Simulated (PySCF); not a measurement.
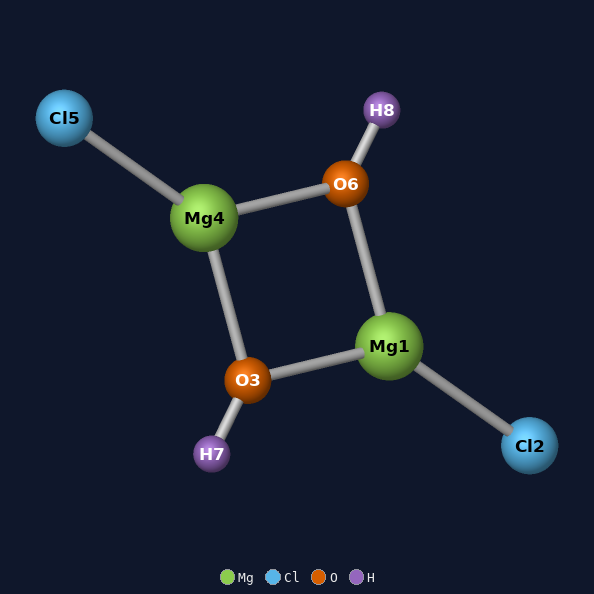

The computed structure is the end point of a PBE0-D3(BJ)/def2-SVP optimisation. No frequency run is at hand to confirm it as a minimum. Properties computed with B3LYP/pcJ-1 indirect spin-spin coupling, non-relativistic, gas phase (PySCF 2.14.0). Isotopes: 1H, 17O.

Give the spin–spin coupling constants of these pairs, with the number of bonds between them: O3/H7, O6/H8, O3/O6, O3/H8, O6/H7.

| pair | bonds apart | J (Hz) |
| --- | --- | --- |
| O3, H7 | 1 | −104.0 |
| O6, H8 | 1 | −104.1 |
| O3, O6 | 2 | 19.0 |
| O3, H8 | 3 | −8.1 |
| O6, H7 | 3 | −8.1 |

Cost: the B3LYP/pcJ-1 indirect spin-spin coupling run behind this (8 atoms in its input) took 19 s of wall time on one thread (processor not recorded).
